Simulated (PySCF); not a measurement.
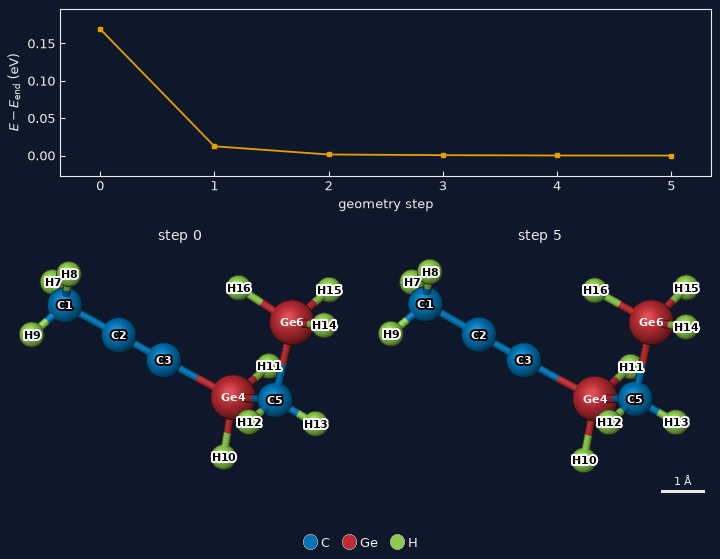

First and last geometry of a relaxation of C$_{4}$H$_{10}$Ge$_{2}$, with the history of the run. Style: ball-and-stick. Shown from a free direction.

The start comes from GFN2-xTB. Its atoms were then displaced at random by about 0.01 Å.

All numbers below come from PBE0-D3(BJ)/def2-SVP geometry optimisation, gas phase (PySCF 2.14.0, density-fitted response routines). 

**What do the curves and the structures tell?**

It converged. The largest move after the best rigid fit is that of H16, 0.13 Å. By element the largest moves are H 0.13 Å, Ge 0.06 Å, C 0.04 Å. Near-neighbour distances that change, for instance: C3–Ge4 1.847 → 1.898 Å, Ge4–C5 1.999 → 1.953 Å, Ge4–H10 1.498 → 1.541 Å, Ge6–H14 1.510 → 1.542 Å. Among the angles between lasting bonds that change: Ge4–C5–H13 111.7° → 108.7°, H7–C1–H9 110.5° → 107.9°, Ge4–C5–Ge6 111.8° → 114.1°. The energy falls by 0.169 eV in 5 geometry steps.

```
step  E − E(0), eV
   0        0.0000
   1       -0.1570
   2       -0.1679
   3       -0.1688
   4       -0.1693
   5       -0.1694
```

Run time: the PBE0-D3(BJ)/def2-SVP geometry optimisation behind this (16 atoms in its input) needed 1.7 min (wall time) on one thread of Arm Neoverse V1, with a peak memory of 0.74 GiB. The host was shared with other jobs.
